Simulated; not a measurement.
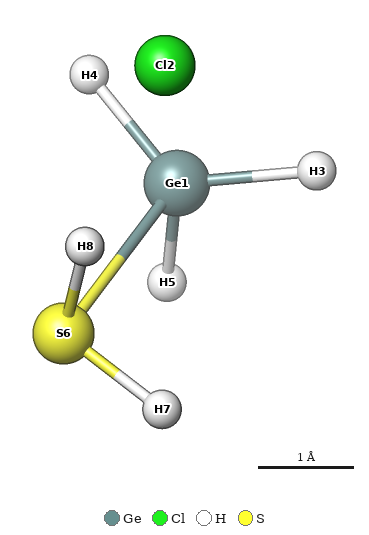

Figure 1. The input geometry (ball-and-stick view, seen at an oblique angle; atoms are numbered from 1 in the order of the input). Sticks mark near contacts. Bond lengths as drawn: Ge–H 1.51 to 1.55 Å, Ge–S 2.49 Å and H–S 1.34 to 1.37 Å.

## Molecular dynamics of GeH5SCl (part 1 of 4)

System: GeH5SCl.
Method: RHF/def2-SVP.

It belongs to a series of runs on one base structure; here: dynamics from the highest image of the converged band. Figures and captions count atoms from 1; the log counts them from 0 in places.

The input
```yaml
crystal:
  periodic: [false, false, false]
  atoms:
    - { symbol: Ge, position_ang: [-0.245528, 0.057335, -0.271023] }
    - { symbol: Cl, position_ang: [0.022183, 0.73794, 2.419925] }
    - { symbol: H, position_ang: [0.76845, -0.970629, 0.179639] }
    - { symbol: H, position_ang: [0.018529, 1.536721, -0.430848] }
    - { symbol: H, position_ang: [-0.814362, -0.452958, -1.621443] }
    - { symbol: S, position_ang: [-2.487191, -0.269017, 0.756595] }
    - { symbol: H, position_ang: [-2.414136, -1.594118, 0.921959] }
    - { symbol: H, position_ang: [-1.898044, 0.081928, 1.947098] }
basis:
  gaussian: { orbitals: def2-SVP }
hamiltonian:
  xc: hf
md:
  timestep: 0.5
  n_steps: 200
  ensemble: nve
  temperature: 100.0
  initial_velocities: maxwell_boltzmann
  seed: 7111
```

Machine: 1 thread of Arm Neoverse V1, 24 GiB of memory available, shared host.

Launched with:
```bash
dft run input.yaml --threads 1 --pin off --max-ram 2048MiB --backend cpu --events-out ev --progress --plain --runs-dir out
```

Output
```
Engine: dft, aarch64-unknown-linux-gnu
Functional definition: HF
  exchange = exact_x
  correlation = 0
962 factors; integrals over basis functions are off by at most 3.2e-4 eV
mean field evaluation 1: about -79856.2180 eV, gradient 2.2e1 eV
mean field evaluation 2: about -79856.2631 eV, gradient 2.2e1 eV
mean field evaluation 4: about -79858.0587 eV, gradient 2.1e0 eV
mean field evaluation 8: about -79858.0836 eV, gradient 3.2e-4 eV
mean field -79858.08359952 eV, -2934.7304425291 hartree, gradient 3.1e-5 eV, S^2 0.000000; 0 other end points of the search recorded, 0 dependent functions left out
the calculation of the forces begins
reference -79858.08359952 eV, -2934.7304425291 hartree; 35, 35 occupied and 58, 58 virtual orbitals, 962 factors
md step     0: t =     0.00 fs  T =   100.0 K  F+E_penalty+E_count = -79858.08359952 eV  E_kin = 0.077556 eV  conserved = -79858.00604352 eV  (33 SCF iters)
these checks for a lower state are left out or cut short: starts, cluster_reference, orbital_swaps, neighbouring_geometries, increment
962 factors; integrals over basis functions are off by at most 3.3e-4 eV
mean field evaluation 16: about -79858.0806 eV, gradient 6.0e-3 eV
mean field -79858.08060503 eV, -2934.7303324838 hartree, gradient 1.7e-5 eV, S^2 0.000000; 0 other end points of the search recorded, 0 dependent functions left out
the calculation of the forces begins
reference -79858.08060503 eV, -2934.7303324838 hartree; 35, 35 occupied and 58, 58 virtual orbitals, 962 factors
md step     1: t =     0.50 fs  T =    96.2 K  F+E_penalty+E_count = -79858.08060503 eV  E_kin = 0.074585 eV  conserved = -79858.00602037 eV  (38 SCF iters)
[... from here on the SCF iterations and repeated set-up lines of each step are left out, up to the last step ...]
md step     2: t =     1.00 fs  T =    85.0 K  F+E_penalty+E_count = -79858.07185752 eV  E_kin = 0.065944 eV  conserved = -79858.00591366 eV  (37 SCF iters)
md step     3: t =     1.50 fs  T =    68.8 K  F+E_penalty+E_count = -79858.05911381 eV  E_kin = 0.053371 eV  conserved = -79858.00574245 eV  (37 SCF iters)
md step     4: t =     2.00 fs  T =    51.0 K  F+E_penalty+E_count = -79858.04513020 eV  E_kin = 0.039587 eV  conserved = -79858.00554363 eV  (38 SCF iters)
md step     5: t =     2.50 fs  T =    35.7 K  F+E_penalty+E_count = -79858.03306751 eV  E_kin = 0.027701 eV  conserved = -79858.00536671 eV  (38 SCF iters)
md step     6: t =     3.00 fs  T =    26.4 K  F+E_penalty+E_count = -79858.02571672 eV  E_kin = 0.020456 eV  conserved = -79858.00526032 eV  (26 SCF iters)
md step     7: t =     3.50 fs  T =    25.1 K  F+E_penalty+E_count = -79858.02474668 eV  E_kin = 0.019490 eV  conserved = -79858.00525642 eV  (26 SCF iters)
md step     8: t =     4.00 fs  T =    32.1 K  F+E_penalty+E_count = -79858.03021794 eV  E_kin = 0.024861 eV  conserved = -79858.00535720 eV  (26 SCF iters)
md step     9: t =     4.50 fs  T =    45.2 K  F+E_penalty+E_count = -79858.04055098 eV  E_kin = 0.035017 eV  conserved = -79858.00553387 eV  (38 SCF iters)
md step    10: t =     5.00 fs  T =    60.9 K  F+E_penalty+E_count = -79858.05297255 eV  E_kin = 0.047236 eV  conserved = -79858.00573670 eV  (38 SCF iters)
md step    11: t =     5.50 fs  T =    75.3 K  F+E_penalty+E_count = -79858.06428755 eV  E_kin = 0.058376 eV  conserved = -79858.00591124 eV  (37 SCF iters)
md step    12: t =     6.00 fs  T =    84.7 K  F+E_penalty+E_count = -79858.07172422 eV  E_kin = 0.065709 eV  conserved = -79858.00601551 eV  (38 SCF iters)
md step    13: t =     6.50 fs  T =    87.1 K  F+E_penalty+E_count = -79858.07360283 eV  E_kin = 0.067575 eV  conserved = -79858.00602797 eV  (38 SCF iters)
md step    14: t =     7.00 fs  T =    82.2 K  F+E_penalty+E_count = -79858.06967576 eV  E_kin = 0.063723 eV  conserved = -79858.00595240 eV  (38 SCF iters)
md step    15: t =     7.50 fs  T =    71.3 K  F+E_penalty+E_count = -79858.06107851 eV  E_kin = 0.055265 eV  conserved = -79858.00581400 eV  (37 SCF iters)
md step    16: t =     8.00 fs  T =    57.1 K  F+E_penalty+E_count = -79858.04993856 eV  E_kin = 0.044286 eV  conserved = -79858.00565251 eV  (38 SCF iters)
md step    17: t =     8.50 fs  T =    42.9 K  F+E_penalty+E_count = -79858.03876172 eV  E_kin = 0.033252 eV  conserved = -79858.00550933 eV  (39 SCF iters)
md step    18: t =     9.00 fs  T =    31.4 K  F+E_penalty+E_count = -79858.02978247 eV  E_kin = 0.024366 eV  conserved = -79858.00541614 eV  (34 SCF iters)
md step    19: t =     9.50 fs  T =    24.6 K  F+E_penalty+E_count = -79858.02446673 eV  E_kin = 0.019081 eV  conserved = -79858.00538601 eV  (26 SCF iters)
md step    20: t =    10.00 fs  T =    23.1 K  F+E_penalty+E_count = -79858.02329908 eV  E_kin = 0.017886 eV  conserved = -79858.00541269 eV  (26 SCF iters)
md step    21: t =    10.50 fs  T =    26.3 K  F+E_penalty+E_count = -79858.02586732 eV  E_kin = 0.020390 eV  conserved = -79858.00547746 eV  (26 SCF iters)
md step    22: t =    11.00 fs  T =    33.0 K  F+E_penalty+E_count = -79858.03114582 eV  E_kin = 0.025587 eV  conserved = -79858.00555891 eV  (38 SCF iters)
md step    23: t =    11.50 fs  T =    41.5 K  F+E_penalty+E_count = -79858.03783085 eV  E_kin = 0.032190 eV  conserved = -79858.00564036 eV  (38 SCF iters)
md step    24: t =    12.00 fs  T =    50.2 K  F+E_penalty+E_count = -79858.04461192 eV  E_kin = 0.038900 eV  conserved = -79858.00571204 eV  (38 SCF iters)
md step    25: t =    12.50 fs  T =    57.5 K  F+E_penalty+E_count = -79858.05034025 eV  E_kin = 0.044571 eV  conserved = -79858.00576934 eV  (37 SCF iters)
md step    26: t =    13.00 fs  T =    62.3 K  F+E_penalty+E_count = -79858.05412080 eV  E_kin = 0.048313 eV  conserved = -79858.00580795 eV  (37 SCF iters)
md step    27: t =    13.50 fs  T =    63.9 K  F+E_penalty+E_count = -79858.05538614 eV  E_kin = 0.049564 eV  conserved = -79858.00582205 eV  (37 SCF iters)
md step    28: t =    14.00 fs  T =    62.1 K  F+E_penalty+E_count = -79858.05398448 eV  E_kin = 0.048179 eV  conserved = -79858.00580504 eV  (37 SCF iters)
md step    29: t =    14.50 fs  T =    57.4 K  F+E_penalty+E_count = -79858.05026705 eV  E_kin = 0.044513 eV  conserved = -79858.00575435 eV  (38 SCF iters)
md step    30: t =    15.00 fs  T =    50.8 K  F+E_penalty+E_count = -79858.04510821 eV  E_kin = 0.039431 eV  conserved = -79858.00567693 eV  (38 SCF iters)
md step    31: t =    15.50 fs  T =    44.1 K  F+E_penalty+E_count = -79858.03977859 eV  E_kin = 0.034186 eV  conserved = -79858.00559230 eV  (39 SCF iters)
md step    32: t =    16.00 fs  T =    38.8 K  F+E_penalty+E_count = -79858.03563654 eV  E_kin = 0.030109 eV  conserved = -79858.00552780 eV  (39 SCF iters)
md step    33: t =    16.50 fs  T =    36.4 K  F+E_penalty+E_count = -79858.03370806 eV  E_kin = 0.028200 eV  conserved = -79858.00550774 eV  (39 SCF iters)
md step    34: t =    17.00 fs  T =    37.1 K  F+E_penalty+E_count = -79858.03432431 eV  E_kin = 0.028784 eV  conserved = -79858.00553992 eV  (38 SCF iters)
md step    35: t =    17.50 fs  T =    40.5 K  F+E_penalty+E_count = -79858.03701037 eV  E_kin = 0.031401 eV  conserved = -79858.00560968 eV  (38 SCF iters)
md step    36: t =    18.00 fs  T =    45.2 K  F+E_penalty+E_count = -79858.04071118 eV  E_kin = 0.035026 eV  conserved = -79858.00568526 eV  (37 SCF iters)
md step    37: t =    18.50 fs  T =    49.7 K  F+E_penalty+E_count = -79858.04426317 eV  E_kin = 0.038528 eV  conserved = -79858.00573494 eV  (34 SCF iters)
md step    38: t =    19.00 fs  T =    53.0 K  F+E_penalty+E_count = -79858.04687085 eV  E_kin = 0.041128 eV  conserved = -79858.00574249 eV  (37 SCF iters)
md step    39: t =    19.50 fs  T =    55.0 K  F+E_penalty+E_count = -79858.04835145 eV  E_kin = 0.042637 eV  conserved = -79858.00571471 eV  (37 SCF iters)
md step    40: t =    20.00 fs  T =    55.9 K  F+E_penalty+E_count = -79858.04904338 eV  E_kin = 0.043369 eV  conserved = -79858.00567454 eV  (36 SCF iters)
md step    41: t =    20.50 fs  T =    56.5 K  F+E_penalty+E_count = -79858.04946856 eV  E_kin = 0.043821 eV  conserved = -79858.00564735 eV  (37 SCF iters)
md step    42: t =    21.00 fs  T =    57.1 K  F+E_penalty+E_count = -79858.04995858 eV  E_kin = 0.044312 eV  conserved = -79858.00564680 eV  (38 SCF iters)
md step    43: t =    21.50 fs  T =    57.7 K  F+E_penalty+E_count = -79858.05045216 eV  E_kin = 0.044783 eV  conserved = -79858.00566911 eV  (38 SCF iters)
md step    44: t =    22.00 fs  T =    57.8 K  F+E_penalty+E_count = -79858.05055136 eV  E_kin = 0.044854 eV  conserved = -79858.00569743 eV  (37 SCF iters)
md step    45: t =    22.50 fs  T =    56.8 K  F+E_penalty+E_count = -79858.04977502 eV  E_kin = 0.044063 eV  conserved = -79858.00571211 eV  (38 SCF iters)
md step    46: t =    23.00 fs  T =    54.4 K  F+E_penalty+E_count = -79858.04785725 eV  E_kin = 0.042157 eV  conserved = -79858.00570044 eV  (37 SCF iters)
md step    47: t =    23.50 fs  T =    50.6 K  F+E_penalty+E_count = -79858.04494352 eV  E_kin = 0.039282 eV  conserved = -79858.00566144 eV  (38 SCF iters)
md step    48: t =    24.00 fs  T =    46.4 K  F+E_penalty+E_count = -79858.04161001 eV  E_kin = 0.036005 eV  conserved = -79858.00560469 eV  (36 SCF iters)
md step    49: t =    24.50 fs  T =    42.8 K  F+E_penalty+E_count = -79858.03871831 eV  E_kin = 0.033173 eV  conserved = -79858.00554580 eV  (36 SCF iters)
md step    50: t =    25.00 fs  T =    40.8 K  F+E_penalty+E_count = -79858.03717262 eV  E_kin = 0.031671 eV  conserved = -79858.00550121 eV  (35 SCF iters)
md step    51: t =    25.50 fs  T =    41.5 K  F+E_penalty+E_count = -79858.03766182 eV  E_kin = 0.032178 eV  conserved = -79858.00548373 eV  (36 SCF iters)
md step    52: t =    26.00 fs  T =    45.1 K  F+E_penalty+E_count = -79858.04045547 eV  E_kin = 0.034956 eV  conserved = -79858.00549995 eV  (36 SCF iters)
md step    53: t =    26.50 fs  T =    51.3 K  F+E_penalty+E_count = -79858.04529762 eV  E_kin = 0.039749 eV  conserved = -79858.00554909 eV  (36 SCF iters)
md step    54: t =    27.00 fs  T =    59.0 K  F+E_penalty+E_count = -79858.05141809 eV  E_kin = 0.045795 eV  conserved = -79858.00562310 eV  (36 SCF iters)
md step    55: t =    27.50 fs  T =    67.0 K  F+E_penalty+E_count = -79858.05766081 eV  E_kin = 0.051953 eV  conserved = -79858.00570771 eV  (36 SCF iters)
md step    56: t =    28.00 fs  T =    73.4 K  F+E_penalty+E_count = -79858.06271161 eV  E_kin = 0.056927 eV  conserved = -79858.00578433 eV  (34 SCF iters)
md step    57: t =    28.50 fs  T =    76.8 K  F+E_penalty+E_count = -79858.06539084 eV  E_kin = 0.059557 eV  conserved = -79858.00583381 eV  (37 SCF iters)
md step    58: t =    29.00 fs  T =    76.2 K  F+E_penalty+E_count = -79858.06495553 eV  E_kin = 0.059115 eV  conserved = -79858.00584081 eV  (37 SCF iters)
md step    59: t =    29.50 fs  T =    71.6 K  F+E_penalty+E_count = -79858.06133900 eV  E_kin = 0.055541 eV  conserved = -79858.00579809 eV  (35 SCF iters)
md step    60: t =    30.00 fs  T =    63.9 K  F+E_penalty+E_count = -79858.05525333 eV  E_kin = 0.049541 eV  conserved = -79858.00571184 eV  (36 SCF iters)
md step    61: t =    30.50 fs  T =    54.8 K  F+E_penalty+E_count = -79858.04808937 eV  E_kin = 0.042488 eV  conserved = -79858.00560137 eV  (35 SCF iters)
md step    62: t =    31.00 fs  T =    46.6 K  F+E_penalty+E_count = -79858.04160711 eV  E_kin = 0.036111 eV  conserved = -79858.00549640 eV  (35 SCF iters)
md step    63: t =    31.50 fs  T =    41.3 K  F+E_penalty+E_count = -79858.03747340 eV  E_kin = 0.032046 eV  conserved = -79858.00542720 eV  (36 SCF iters)
md step    64: t =    32.00 fs  T =    40.5 K  F+E_penalty+E_count = -79858.03678702 eV  E_kin = 0.031373 eV  conserved = -79858.00541436 eV  (36 SCF iters)
md step    65: t =    32.50 fs  T =    44.2 K  F+E_penalty+E_count = -79858.03975633 eV  E_kin = 0.034296 eV  conserved = -79858.00546044 eV  (37 SCF iters)
md step    66: t =    33.00 fs  T =    51.7 K  F+E_penalty+E_count = -79858.04565612 eV  E_kin = 0.040108 eV  conserved = -79858.00554856 eV  (34 SCF iters)
md step    67: t =    33.50 fs  T =    61.2 K  F+E_penalty+E_count = -79858.05308160 eV  E_kin = 0.047432 eV  conserved = -79858.00564972 eV  (34 SCF iters)
md step    68: t =    34.00 fs  T =    70.5 K  F+E_penalty+E_count = -79858.06039304 eV  E_kin = 0.054659 eV  conserved = -79858.00573441 eV  (34 SCF iters)
md step    69: t =    34.50 fs  T =    77.9 K  F+E_penalty+E_count = -79858.06617740 eV  E_kin = 0.060395 eV  conserved = -79858.00578216 eV  (34 SCF iters)
md step    70: t =    35.00 fs  T =    82.2 K  F+E_penalty+E_count = -79858.06957545 eV  E_kin = 0.063789 eV  conserved = -79858.00578655 eV  (35 SCF iters)
md step    71: t =    35.50 fs  T =    83.4 K  F+E_penalty+E_count = -79858.07039951 eV  E_kin = 0.064647 eV  conserved = -79858.00575293 eV  (35 SCF iters)
md step    72: t =    36.00 fs  T =    81.7 K  F+E_penalty+E_count = -79858.06906229 eV  E_kin = 0.063367 eV  conserved = -79858.00569479 eV  (35 SCF iters)
md step    73: t =    36.50 fs  T =    78.3 K  F+E_penalty+E_count = -79858.06638164 eV  E_kin = 0.060754 eV  conserved = -79858.00562718 eV  (35 SCF iters)
md step    74: t =    37.00 fs  T =    74.5 K  F+E_penalty+E_count = -79858.06334442 eV  E_kin = 0.057780 eV  conserved = -79858.00556408 eV  (35 SCF iters)
md step    75: t =    37.50 fs  T =    71.4 K  F+E_penalty+E_count = -79858.06088382 eV  E_kin = 0.055368 eV  conserved = -79858.00551620 eV  (35 SCF iters)
md step    76: t =    38.00 fs  T =    69.9 K  F+E_penalty+E_count = -79858.05970490 eV  E_kin = 0.054215 eV  conserved = -79858.00549034 eV  (35 SCF iters)
md step    77: t =    38.50 fs  T =    70.5 K  F+E_penalty+E_count = -79858.06017313 eV  E_kin = 0.054684 eV  conserved = -79858.00548930 eV  (34 SCF iters)
md step    78: t =    39.00 fs  T =    73.2 K  F+E_penalty+E_count = -79858.06227241 eV  E_kin = 0.056762 eV  conserved = -79858.00551068 eV  (34 SCF iters)
md step    79: t =    39.50 fs  T =    77.5 K  F+E_penalty+E_count = -79858.06564126 eV  E_kin = 0.060094 eV  conserved = -79858.00554755 eV  (34 SCF iters)
md step    80: t =    40.00 fs  T =    82.6 K  F+E_penalty+E_count = -79858.06968592 eV  E_kin = 0.064098 eV  conserved = -79858.00558805 eV  (33 SCF iters)
md step    81: t =    40.50 fs  T =    87.9 K  F+E_penalty+E_count = -79858.07376648 eV  E_kin = 0.068148 eV  conserved = -79858.00561822 eV  (34 SCF iters)
md step    82: t =    41.00 fs  T =    92.6 K  F+E_penalty+E_count = -79858.07742339 eV  E_kin = 0.071800 eV  conserved = -79858.00562379 eV  (34 SCF iters)
md step    83: t =    41.50 fs  T =    96.7 K  F+E_penalty+E_count = -79858.08059544 eV  E_kin = 0.075000 eV  conserved = -79858.00559574 eV  (34 SCF iters)
md step    84: t =    42.00 fs  T =   100.9 K  F+E_penalty+E_count = -79858.08375153 eV  E_kin = 0.078217 eV  conserved = -79858.00553488 eV  (33 SCF iters)
md step    85: t =    42.50 fs  T =   106.3 K  F+E_penalty+E_count = -79858.08786674 eV  E_kin = 0.082412 eV  conserved = -79858.00545438 eV  (34 SCF iters)
md step    86: t =    43.00 fs  T =   114.5 K  F+E_penalty+E_count = -79858.09421174 eV  E_kin = 0.088835 eV  conserved = -79858.00537649 eV  (34 SCF iters)
md step    87: t =    43.50 fs  T =   127.2 K  F+E_penalty+E_count = -79858.10400582 eV  E_kin = 0.098682 eV  conserved = -79858.00532412 eV  (33 SCF iters)
md step    88: t =    44.00 fs  T =   145.4 K  F+E_penalty+E_count = -79858.11806415 eV  E_kin = 0.112753 eV  conserved = -79858.00531078 eV  (34 SCF iters)
md step    89: t =    44.50 fs  T =   169.3 K  F+E_penalty+E_count = -79858.13660069 eV  E_kin = 0.131267 eV  conserved = -79858.00533345 eV  (32 SCF iters)
md step    90: t =    45.00 fs  T =   198.5 K  F+E_penalty+E_count = -79858.15929305 eV  E_kin = 0.153925 eV  conserved = -79858.00536771 eV  (34 SCF iters)
md step    91: t =    45.50 fs  T =   232.4 K  F+E_penalty+E_count = -79858.18562414 eV  E_kin = 0.180239 eV  conserved = -79858.00538484 eV  (34 SCF iters)
md step    92: t =    46.00 fs  T =   270.8 K  F+E_penalty+E_count = -79858.21534997 eV  E_kin = 0.209993 eV  conserved = -79858.00535717 eV  (34 SCF iters)
md step    93: t =    46.50 fs  T =   314.2 K  F+E_penalty+E_count = -79858.24893980 eV  E_kin = 0.243669 eV  conserved = -79858.00527079 eV  (34 SCF iters)
md step    94: t =    47.00 fs  T =   364.5 K  F+E_penalty+E_count = -79858.28781384 eV  E_kin = 0.282680 eV  conserved = -79858.00513410 eV  (34 SCF iters)
md step    95: t =    47.50 fs  T =   424.6 K  F+E_penalty+E_count = -79858.33425290 eV  E_kin = 0.329267 eV  conserved = -79858.00498560 eV  (34 SCF iters)
md step    96: t =    48.00 fs  T =   497.6 K  F+E_penalty+E_count = -79858.39086112 eV  E_kin = 0.385954 eV  conserved = -79858.00490685 eV  (34 SCF iters)
md step    97: t =    48.50 fs  T =   585.9 K  F+E_penalty+E_count = -79858.45941035 eV  E_kin = 0.454370 eV  conserved = -79858.00503991 eV  (35 SCF iters)
md step    98: t =    49.00 fs  T =   687.5 K  F+E_penalty+E_count = -79858.53883572 eV  E_kin = 0.533235 eV  conserved = -79858.00560111 eV  (33 SCF iters)
md step    99: t =    49.50 fs  T =   793.5 K  F+E_penalty+E_count = -79858.62225377 eV  E_kin = 0.615399 eV  conserved = -79858.00685482 eV  (33 SCF iters)
md step   100: t =    50.00 fs  T =   882.7 K  F+E_penalty+E_count = -79858.69353722 eV  E_kin = 0.684572 eV  conserved = -79858.00896481 eV  (33 SCF iters)
md step   101: t =    50.50 fs  T =   920.9 K  F+E_penalty+E_count = -79858.72581658 eV  E_kin = 0.714189 eV  conserved = -79858.01162800 eV  (33 SCF iters)
md step   102: t =    51.00 fs  T =   868.8 K  F+E_penalty+E_count = -79858.68734839 eV  E_kin = 0.673804 eV  conserved = -79858.01354466 eV  (32 SCF iters)
md step   103: t =    51.50 fs  T =   708.2 K  F+E_penalty+E_count = -79858.56166008 eV  E_kin = 0.549240 eV  conserved = -79858.01241998 eV  (32 SCF iters)
md step   104: t =    52.00 fs  T =   480.3 K  F+E_penalty+E_count = -79858.37943969 eV  E_kin = 0.372505 eV  conserved = -79858.00693514 eV  (32 SCF iters)
md step   105: t =    52.50 fs  T =   298.4 K  F+E_penalty+E_count = -79858.23169901 eV  E_kin = 0.231444 eV  conserved = -79858.00025476 eV  (32 SCF iters)
md step   106: t =    53.00 fs  T =   284.2 K  F+E_penalty+E_count = -79858.21929119 eV  E_kin = 0.220403 eV  conserved = -79857.99888808 eV  (32 SCF iters)
md step   107: t =    53.50 fs  T =   461.4 K  F+E_penalty+E_count = -79858.36221148 eV  E_kin = 0.357810 eV  conserved = -79858.00440143 eV  (32 SCF iters)
```

The run behind this (8 atoms in its input) needed 6.8 min of wall time on one thread of Arm Neoverse V1. The machine was shared, and the program was a development build.
